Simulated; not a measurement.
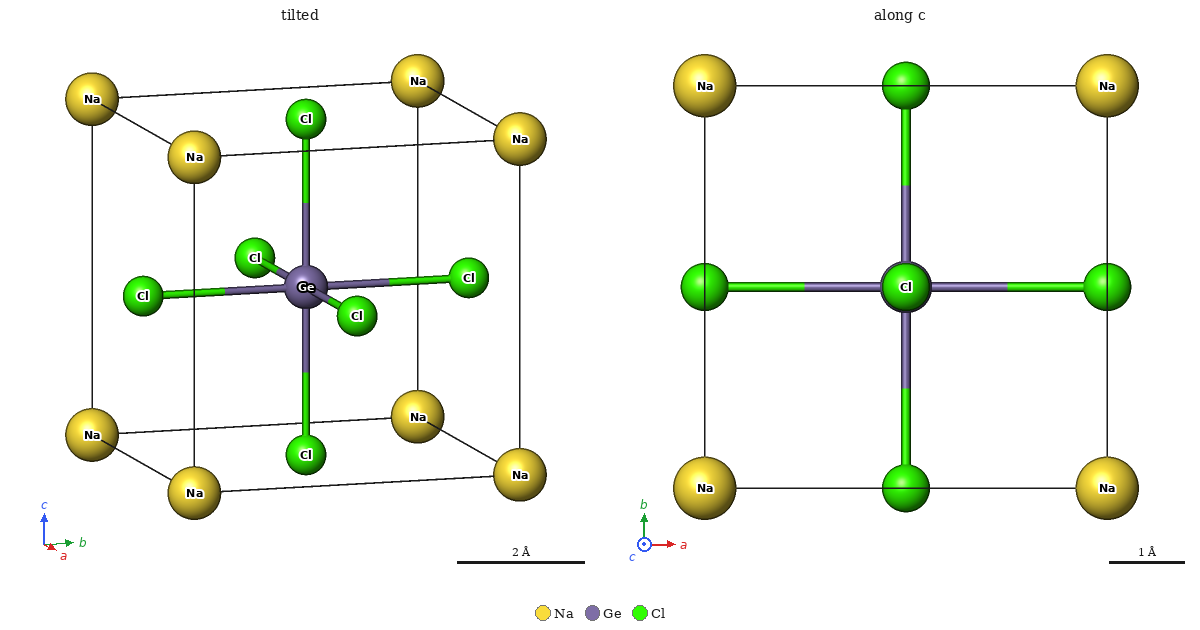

This ball-and-stick model is shown slightly off an axis and along the c axis. One conventional unit cell is framed, with atoms on its boundary repeated.

NaGeCl₃, cubic perovskite, space group Pm-3m (No. 221), a = 5.399 Å, b = 5.399 Å, c = 5.399 Å, α = 90.00°, β = 90.00°, γ = 90.00°. Origin of the cell: a structure type filled with these elements by a generator (whether the compound takes this form wasn't checked). The cell was then strained or its atoms displaced on purpose. The program was used for an electronic-structure calculation on it.

This one geometry was computed with an electronic-structure code (DFT, plane waves, PAW) at three levels of theory: r2SCAN, HSE06 and PBE. It was relaxed with r2SCAN and then strained.

Question: How does the band gap change with the level of theory?

Answer: PBE: a gap of 1.25 eV, direct; r2SCAN: a gap of 1.40 eV, direct; HSE06: a gap of 1.86 eV, direct.

Question: Collect the results in a table.

Answer:
| level | cutoff (eV) | k-mesh of the run's cell | gap (eV) | pressure (GPa) |
| --- | --- | --- | --- | --- |
| r2SCAN | 500 | 6×6×6 | 1.40 | -2.8 |
| HSE06 | 420 | 4×4×4 | 1.86 | -2.4 |
| PBE | 420 | 6×6×6 | 1.25 | -2.1 |

Gaps are taken on the k-mesh, the band path or extra points of each run.

Wall time of the runs with 5 atoms in the input: PBE single point, 2.8 s; r2SCAN single point, 6.2 s; HSE06 single point, 89 s. They ran on 4 threads of AMD EPYC (Zen 3). Launch command: `dft run input.yaml --threads 4 --pin off --max-ram 4608MiB --backend cpu --events-out ev --progress --plain --runs-dir out`. This isn't a like-for-like benchmark. The hosts were shared, and the program was a development build.
